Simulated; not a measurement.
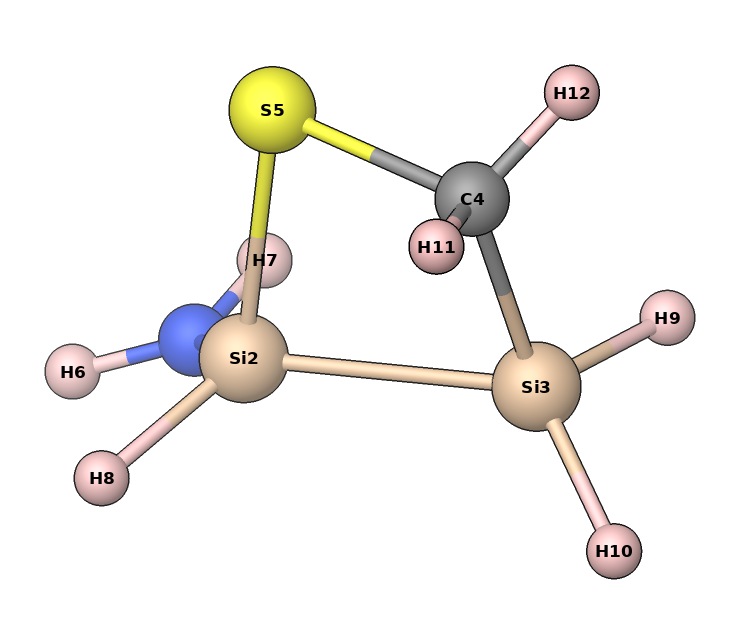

N1 lies behind Si2. The molecule seen a little off the Si2–N1 bond, Si2 in front. Depth is shown by fading: the farther an atom, the more it takes the colour of the background. The geometry was computed by an optimisation with PBE0-D4/def2-TZVP. No frequency run is at hand to confirm it as a minimum.

Question: What is the torsion angle S5–Si2–N1–H6? The sign is positive where the front bond must turn clockwise to cover the back bond.

Answer: −108°, anticlinal.

Cost: the PBE0-D4/def2-TZVP relaxation behind this (12 atoms in its input) took 32 s of wall time on 4 threads of Arm Neoverse V2. The host was shared, so the time is rough. The program was a development build.
